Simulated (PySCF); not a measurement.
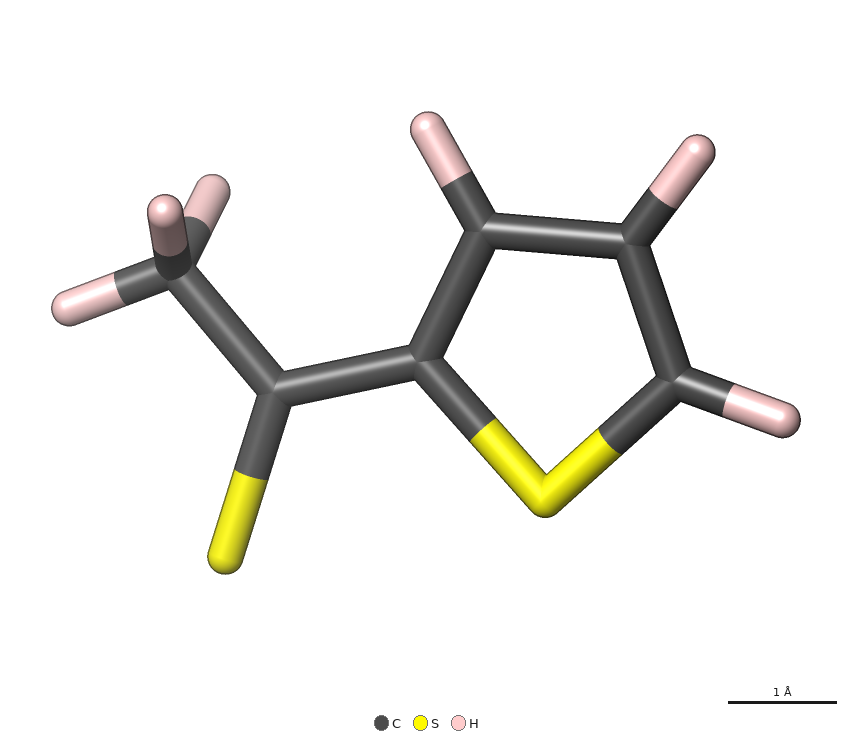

Geometry: an end point of a reaction path computed with GFN2-xTB.

> Which formula does it have?

C6H6S2, 14 atoms: 6 carbon, 6 hydrogen and 2 sulfur.

> Describe its rings.

Independent rings (smallest set): 1 of 5 members, 1 of them aromatic.

> What is its SMILES?

CC(=S)c1cccs1

> Count the bonded pairs by element.

6 C–H, 5 C–C, 3 C–S.

Run time: the PBE0/pcSseg-1 NMR shielding run behind this (14 atoms in its input) took 23 s on one thread of AMD EPYC 7R43, with a peak memory of 0.85 GiB. The host was shared with other jobs.
